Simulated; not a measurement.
**Single-point calculation of GdN**

- system: GdN (P-6m2, 4 atoms in the cell)
- method: DFT LDA+U, scalar-relativistic, plane waves, PAW, Ueff = 6 eV on Gd f, spin-polarised

The structure was built on a prototype by a generator; it need not be a known phase. It belongs to a series of runs on one base structure; here: coarse mesh, to find the state of the open shells. Figures and captions count atoms from 1; the log counts them from 0 in places.

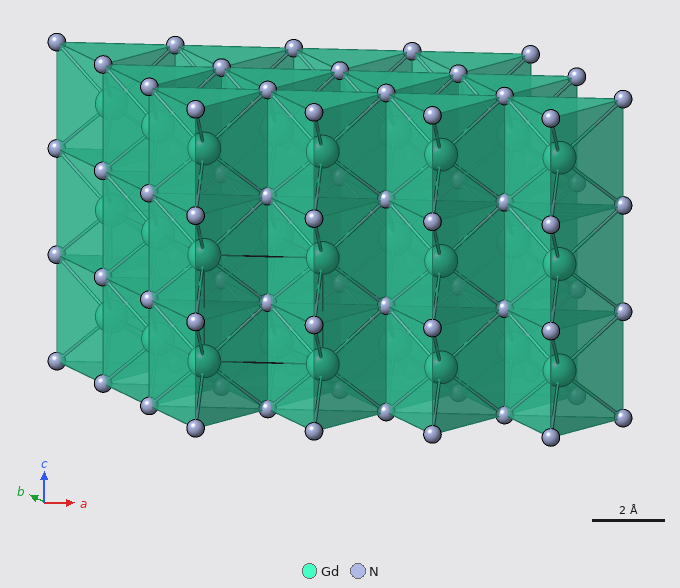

Figure 1. The input geometry (polyhedral view of the cell of the calculation, repeated 3 × 1 × 2, seen slightly off an axis; polyhedra are completed across the faces of the cell). An atom can appear more than once, as a periodic image.

Key numbers:

| quantity | value |
| --- | --- |
| outcome | converged |
| space group (tolerance 0.01 Å) | P-6m2 (187) |
| electrons treated | 46 |
| free energy | −19006.2154 eV |
| Fermi energy | 15.321 eV |
| gap on the k-point mesh | 0.28 eV |
| net moment of the cell | 0.00 μB |
| integrated absolute moment | 14.30 μB |
| pressure | 0.11 GPa |
| largest force (length of the vector) | 0.009 eV/Å |
| hardware | 4 threads of Arm Neoverse V1, 112 GiB of memory available, shared host |
| wall time | 9.2 s (CPU time 30 s) |
| peak memory | 0.5 GiB |

Notes:

DFT+U on an f shell has many self-consistent states, and spin–orbit coupling is left out here.

Input:
```yaml
crystal:
  lattice:
    - [3.3394229375, 0.0, 0.0]
    - [-3.3394229376, 5.7840501957, 0.0]
    - [0.0, 0.0, 3.037947073]
  atoms:
    - { symbol: Gd, position: [1.0, 0.0, 0.0], spin: 7.0 }
    - { symbol: "N", position: [0.6666666667, 0.1666666667, 0.5] }
    - { symbol: Gd, position: [1.0, 0.5, 0.0], spin: -7.0 }
    - { symbol: "N", position: [0.6666666667, 0.6666666667, 0.5] }
basis:
  ecutwfc: 420
  ecutrho_ratio: 4
kpoints:
  mp_grid: { grid: [5, 5, 5] }
hamiltonian:
  xc: lda
  hubbard: { sites: [{ species: Gd, l: f, u_eff: 6.0 }] }
scf:
  occupations: { method: gaussian, width: 0.05 }
output:
  forces: true
  stress: true
  eigenvalues: true
  populations: true
  hubbard: { sites: [{ species: Gd, l: f }] }
magnetization:
  spin_polarized: true
```

Launch command:
```bash
dft run input.yaml --threads 4 --pin off --max-ram 9216MiB --backend cpu --events-out ev --progress --plain --runs-dir out
```

Log:
```
Gd: projections on atomic orbitals take those of the free atom [Kr 4d10] 4f7 5s2 5p6 5d1 6s2, of charge +0.00 (hamiltonian.pseudopotentials.projection_atoms); the dataset's partial waves leave at most 2.5e-4 of an orbital's norm unspanned inside its sphere
N: projections on atomic orbitals take those of the free atom [He] 2s2 2p3, of charge +0.00 (hamiltonian.pseudopotentials.projection_atoms); the dataset's partial waves leave at most 9.3e-9 of an orbital's norm unspanned inside its sphere
Engine: dft, aarch64-unknown-linux-gnu
Pseudopotentials: kind: paw
Pseudopotential: Gd, paw, valence charge 18, recommended cutoff 420 eV (normal), Gd.paw
Pseudopotential: N, paw, valence charge 5, recommended cutoff 420 eV (normal), N.paw
Functional definition: SPW92
  exchange = slater_x
  correlation = pw_c
Crystal: 4 atoms, lattice volume = 58.679 Å³
Basis set: ecut = 420 eV, 1123 PW (Γ)
Bands: 36, of which v1, the nominal top of the filled ones, is band 23 counted from 1 (22 counted from 0)
Symmetry: 4 space group operations
Space group: Pmm2 (ITA 25), of the structure as read, at distance tolerance 3.9e-5 Å
Magnetic group: BNS 25.64 (UNI 162), of the structure as read, at distance tolerance 3.9e-5 Å
k-points: 27 of 125 (time reversal used)
Non-local potential: Gd, projectors of the file, l = 0: 3, l = 1: 2, l = 2: 2, l = 3: 3
Non-local potential: N, projectors of the file, l = 0: 2, l = 1: 2, l = 2: 1
PAW form: soft (Blöchl's): semilocal exchange-correlation on the pseudo side does not see the compensation charge
PAW frozen core: Gd, regenerated for the run's functional, and the local potential with it (the file was generated under x = pbe(κ = 0.804, μ = 0.2195149727645171), c = pbe(β = 0.06672455060314922))
PAW frozen core: N, regenerated for the run's functional, and the local potential with it (the file was generated under x = pbe(κ = 0.804, μ = 0.2195149727645171), c = pbe(β = 0.06672455060314922))
PAW one-centre angular grid: Gd, 590 points (default); XC on 64 Gauss nodes
PAW one-centre angular grid: N, 110 points (default); XC on 64 Gauss nodes
Initial density: superposition of atomic densities (chi_scale 0.1, normalization cell, long waves kept (reshape's long-wave potential 0.00 eV rms))
Starting moments: Σ|m| = 14 μB on 2 of 4 sites
Starting magnetic order: antiferromagnet; a translation exchanges its spin sublattices: spin-degenerate at every k-point
Initial wavefunctions: pseudopotential atomic-orbital guess
Functional: x = slater, c = lda
the translation (0, 0.5, 0) carries every atom to within crystal.symmetry.tolerance of an atom of its element with the starting moment reversed, but both spin channels are solved: the dense FFT box has an odd point count along it
SCF iter   1: F=—  HF=-19005.094700 eV  |F-HF|=—  |Δ(HF+E_count)|=         —  Δρ=4.52e-2 (↑4.52e-2 ↓4.52e-2)  dr2=1.99e0  dr2_m=6.81e-1  M=-0.000 μB ∫|m|=14.106 μB  β_m=0.30  ethr=3.10e-3  ⟨swp⟩=5.2  Hψ=7031  notcnv=0  defer=84
Mixer restart at iter 1: flushing history
preconditioner: auto → none  [insulator: Δε(μ)=0.134 eV  Ē_g=13.651 eV  σ=0.050 eV  W_gap=0.94  n_scr=16 (ndim 8)  ℏωp=31.4 eV  f_vac=0.000  D(μ)=0.06/eV (n_scr^D=0)  ε∞_Penn≈6.3]
SCF iter   2: F=—  HF=-19005.469534 eV  |F-HF|=—  |Δ(HF+E_count)|=   3.75e-1  Δρ=3.33e-2 (↑3.33e-2 ↓3.33e-2)  dr2=4.56e-1  dr2_m=3.80e-1  M=-0.000 μB ∫|m|=14.190 μB  β_m=0.45  ethr=3.10e-3  ⟨swp⟩=2.6  Hψ=3231  notcnv=0  defer=244
SCF iter   3: F=—  HF=-19005.897453 eV  |F-HF|=—  |Δ(HF+E_count)|=   4.28e-1  Δρ=1.98e-2 (↑1.98e-2 ↓1.98e-2)  dr2=4.35e-1  dr2_m=1.28e-1  M=-0.000 μB ∫|m|=14.208 μB  β_m=0.55  ethr=9.91e-4  ⟨swp⟩=2.1  Hψ=3573  notcnv=0  defer=304
SCF iter   4: F=—  HF=-19006.210208 eV  |F-HF|=—  |Δ(HF+E_count)|=   3.13e-1  Δρ=1.62e-3 (↑1.62e-3 ↓1.62e-3)  dr2=6.62e-3  dr2_m=2.62e-4  M=0.000 μB ∫|m|=14.285 μB  β_m=0.67  ethr=9.45e-4  ⟨swp⟩=2.7  Hψ=3308  notcnv=0  defer=304
SCF iter   5: F=—  HF=-19006.214552 eV  |F-HF|=—  |Δ(HF+E_count)|=   4.34e-3  Δρ=5.24e-4 (↑4.99e-4 ↓5.24e-4)  dr2=3.88e-4  dr2_m=3.98e-5  M=-0.000 μB ∫|m|=14.291 μB  β_m=0.69  ethr=1.44e-5  ⟨swp⟩=2.3  Hψ=3852  notcnv=0  defer=256
SCF iter   6: F=—  HF=-19006.215336 eV  |F-HF|=—  |Δ(HF+E_count)|=   7.84e-4  Δρ=2.47e-4 (↑2.47e-4 ↓1.64e-4)  dr2=8.34e-5  dr2_m=1.15e-5  M=0.000 μB ∫|m|=14.295 μB  β_m=0.62  ethr=8.44e-7  ⟨swp⟩=2.0  Hψ=3631  notcnv=0  defer=256
SCF iter   7: F=—  HF=-19006.215413 eV  |F-HF|=—  |Δ(HF+E_count)|=   7.69e-5  Δρ=1.82e-4 (↑9.51e-5 ↓1.82e-4)  dr2=9.54e-5  dr2_m=1.76e-6  M=-0.000 μB ∫|m|=14.296 μB  β_m=0.48  ethr=1.81e-7  ⟨swp⟩=2.0  Hψ=3149  notcnv=0  defer=256
SCF iter   8: F=—  HF=-19006.215400 eV  |F-HF|=—  |Δ(HF+E_count)|=   1.32e-5  Δρ=6.92e-5 (↑6.92e-5 ↓4.45e-5)  dr2=2.64e-6  dr2_m=1.34e-6  M=-0.000 μB ∫|m|=14.296 μB  β_m=0.52  ethr=1.81e-7  ⟨swp⟩=2.0  Hψ=2321  notcnv=0  defer=256
SCF iter   9: F=—  HF=-19006.215402 eV  |F-HF|=—  |Δ(HF+E_count)|=   1.94e-6  Δρ=4.45e-5 (↑2.06e-5 ↓4.45e-5)  dr2=3.43e-6  dr2_m=3.48e-7  M=0.000 μB ∫|m|=14.297 μB  β_m=0.42  ethr=5.74e-9  ⟨swp⟩=2.0  Hψ=2969  notcnv=0  defer=256
SCF iter  10: F=—  HF=-19006.215401 eV  |F-HF|=—  |Δ(HF+E_count)|=   4.26e-7  Δρ=1.51e-5 (↑1.39e-5 ↓1.51e-5)  dr2=3.12e-8  dr2_m=1.00e-7  M=0.000 μB ∫|m|=14.297 μB  β_m=0.63  ethr=5.74e-9  ⟨swp⟩=2.3  Hψ=2593  notcnv=0  defer=256
SCF iter  11: F=-19006.215401 eV  HF=-19006.215401 eV  |F-HF|=3.09e-8  |Δ(HF+E_count)|=   7.77e-8  Δρ=6.97e-6 (↑6.97e-6 ↓6.20e-6)  dr2=4.58e-8  dr2_m=1.46e-8  M=0.000 μB ∫|m|=14.297 μB  ethr=6.78e-11  ⟨swp⟩=9.8  Hψ=10016  notcnv=0
SCF 1 converged in 11 iterations: F = -19006.215401 eV  dr2 = 4.58e-8
  greatest PAW one-centre occupation: 0.998 electrons in one spin orbital (limit 2), on the Gd atom at site 0 (counted from 0), in its partial waves of l = 0
```

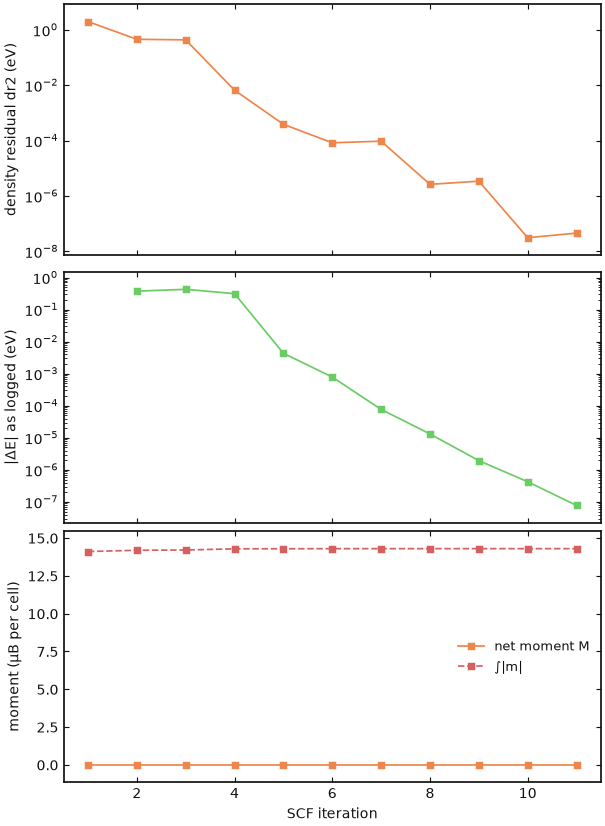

Figure 2. Convergence of the self-consistent field: density residual dr2, size of the energy change and magnetic moment against the SCF iteration. The residual falls almost steadily, with no more than small rises. The net moment stays at 0.0 μB per cell.

```
SCF converged after 11 iterations
Magnetization: 0.0000 μB (23.0000 up, 23.0000 down)
Absolute magnetization: 14.2974 μB (∫|ρ↑−ρ↓|, with the PAW one-centre terms)
Spin contamination: 7.0407 ħ² per cell (⟨S²⟩ above its minimum at these occupations)
Per-site moments (μB) at R_I (Å): [(6.915580393656287, 1.0124777940634067), (-0.02826108521474316, 1.0124777940634067), (-6.915579509136635, 1.0124777940634067), (0.02826081504789216, 1.0124777940634067)]
Free energy (F): -19006.215401 eV
Harris-Foulkes:  -19006.215401 eV  (|F-HF|=3.09e-8)
Internal energy: -19006.215401 eV  (E = F + TS)
E sigma→0 (E₀):  -19006.215401 eV
Entropy (-TS):   -0.000000 eV (-0.000 meV/atom)
Fermi energy:    15.320718 eV
--- Per-component energies (eV) ---
  E_band       = 124.048722
  E_kinetic    = 1077.894272
  E_local      = -3743.102561  (includes V_loc(G=0)·N_el)
  E_nonlocal   = 677.270003
  E_hartree    = 1536.008872
  E_xc         = -588.500997
  E_vxc        = -665.850531  (∫ρ·V_xc dr)
  E_hubbard    = 0.352719  (on-site DFT+U / exact-exchange correction)
  E_vhub       = -41.529023  (the Hubbard potential's part of the band-sum identity)
  E_paw        = -12723.519394  (= ΣΔE_a)
  E_vpaw       = -252.646225  (= ΣTr[D̂ρ^β])
  E_aug_tail   = 0.000175  (compensation charges beyond the density's cutoff)
  E_ewald      = -5245.336644
  E_core_change = 2.718154  (= ΣΔE_core)
  E_smearing   = -0.000000  (= −TS)
  E_closure    = 0.000000  (closes the sum)
  Σ components = -19006.215401   (vs F -19006.215401, Δ=0.00e0)
--- Forces (eV/Å), atoms counted from 1 ---
  atom   1  Gd    -0.00000000     0.00912131     0.00000000
  atom   2  N      0.00000000    -0.00906827     0.00000000
  atom   3  Gd    -0.00000000     0.00894552     0.00000000
  atom   4  N      0.00000000    -0.00901097     0.00000000
  max |Σ_I F_I| component: 1.24e-5 eV/Å
--- Stress (GPa, compression-positive) ---
       -0.314716      -0.000000       0.000000
       -0.000000      -0.040286       0.000000
        0.000000       0.000000       0.689515
  P = ⅓ Tr σ = 0.1115 GPa (1.115 kbar)
--- Band table (eV; the first three rows and the last of 54) ---
  k-point 0 ↑: bands = ["-28.7532", "-25.8467", "-6.7060", "-5.9217", "-5.4029", "-4.1701", "-3.7000", "-3.1136", "2.2915", "3.8432", "8.5842", "8.6077", "8.6493", "8.6840", "8.7018", "8.7576", "8.7786", "11.6928", "13.6076", "13.6146", "14.1075", "14.9208", "14.9710", "15.6427", "15.6580", "18.2775", "19.4111", "19.5594", "19.6803", "19.7492", "19.8458", "20.0181", "20.0519", "21.1481", "21.6676", "21.8373"]
  k-point 1 ↑: bands = ["-28.6973", "-25.7787", "-6.5677", "-6.1037", "-5.8473", "-4.0644", "-3.9624", "-3.6117", "3.0961", "3.6842", "8.6016", "8.6485", "8.6599", "8.6951", "8.7032", "8.7041", "8.7283", "11.5924", "13.2643", "13.8102", "13.8722", "14.0750", "14.1783", "17.0484", "17.4544", "18.9871", "19.3405", "19.3929", "19.5241", "19.6822", "19.7449", "19.8960", "20.2369", "20.2517", "20.6688", "21.2461"]
  k-point 2 ↑: bands = ["-28.6045", "-25.6663", "-7.0788", "-6.3304", "-5.7243", "-5.0779", "-3.8616", "-3.4633", "3.2458", "4.3077", "8.5561", "8.6277", "8.6407", "8.6603", "8.7097", "8.7778", "8.8078", "11.2398", "11.8859", "13.0395", "13.4545", "14.2181", "14.2556", "18.2357", "18.6608", "18.8058", "19.0471", "19.4699", "19.5620", "19.6202", "19.7113", "19.8789", "19.9264", "20.8521", "21.0979", "21.5236"]
  k-point 26 ↓: bands = ["-28.5521", "-25.6039", "-6.8584", "-6.4572", "-6.1062", "-4.8308", "-4.3777", "-3.9242", "3.1966", "3.4975", "8.6232", "8.6247", "8.6817", "8.7032", "8.7439", "8.7677", "8.7754", "11.2719", "12.2171", "12.5681", "12.8997", "14.3768", "14.9001", "17.3713", "18.2028", "19.4750", "19.4911", "19.5314", "19.6623", "19.7864", "19.8699", "19.9275", "21.0484", "21.8405", "22.0564", "23.1262"]
Occupation matrices written to [file]
--- Löwdin populations: 4 sites ---
  site symbol       q [e]    m [muB]
     0     Gd     17.3482     7.1118
     1      N      5.6155    -0.0313
     2     Gd     17.3482    -7.1118
     3      N      5.6155     0.0313
  spilling = 0.001580 (of n_electrons = 46.000000)
--- Occupation matrices: 2 shells (run DFT+U table (all-electron-ortho-atomic); ε = 3.43e-3) ---
  Gd0 f_4F: site group D3h (-6m2); on the run's cell C2v (mm2)
  Gd0 f_4F up     Tr n = 6.9899  λ = 0.998 0.998 0.999 0.999 0.999 0.999 0.999  [7× z3 0.14 E''(0.29)/A1(0.29)]
  Gd0 f_4F dn     Tr n = 0.0491  λ = 0.003 0.005 0.005 0.007 0.007 0.011 0.011  [5× xz2 0.20 E'(0.40)/A1(0.40) | 2× xyz 0.50 E''(1.00)/B1(0.50)]
  Gd2 f_4F: site group D3h (-6m2); on the run's cell C2v (mm2)
  Gd2 f_4F up     Tr n = 0.0491  λ = 0.003 0.005 0.005 0.007 0.007 0.011 0.011  [5× xz2 0.20 E'(0.40)/A1(0.40) | 2× xyz 0.50 E''(1.00)/B1(0.50)]
  Gd2 f_4F dn     Tr n = 6.9899  λ = 0.998 0.998 0.999 0.999 0.999 0.999 0.999  [7× z3 0.14 E''(0.29)/A1(0.29)]
  Tr n, λ and their labels are of the run-group-symmetrised matrices; stabiliser: 8 of 16 elements of G0×{1,Θ} (closed), max defect 5.7e-7 at τ = 7.3e-4
```

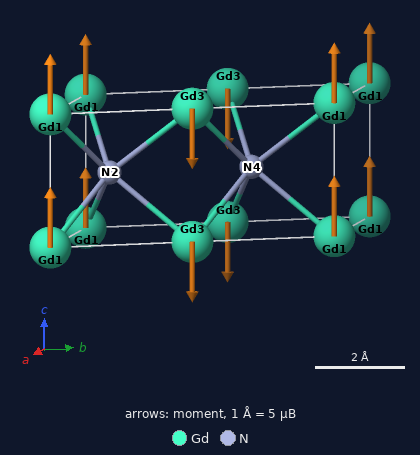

Figure 3. Magnetic moments of the sites as orange arrows (ball-and-stick view of the cell of the calculation, seen slightly off an axis; atoms are numbered from 1 in the order of the input); small moments hardly show. The run is collinear, so the axis drawn is arbitrary. Site moments: Gd1 (6.92 μB); Gd3 (−6.92 μB). They are counted near the atoms and needn't add up to the moment of the cell.

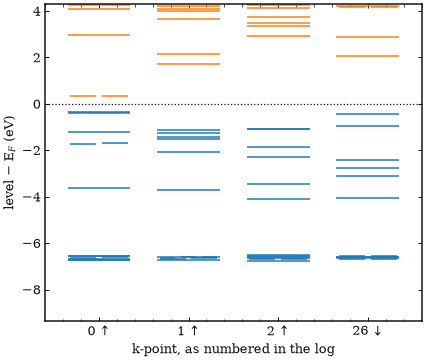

Figure 4. Kohn–Sham levels near the Fermi level (dotted) at the few k-points that the log prints; levels within 0.02 eV of each other stand side by side. Among these points the highest filled and lowest empty levels are 0.67 eV apart; the gap on the full mesh, 0.28 eV, has an edge at a point that isn't printed.
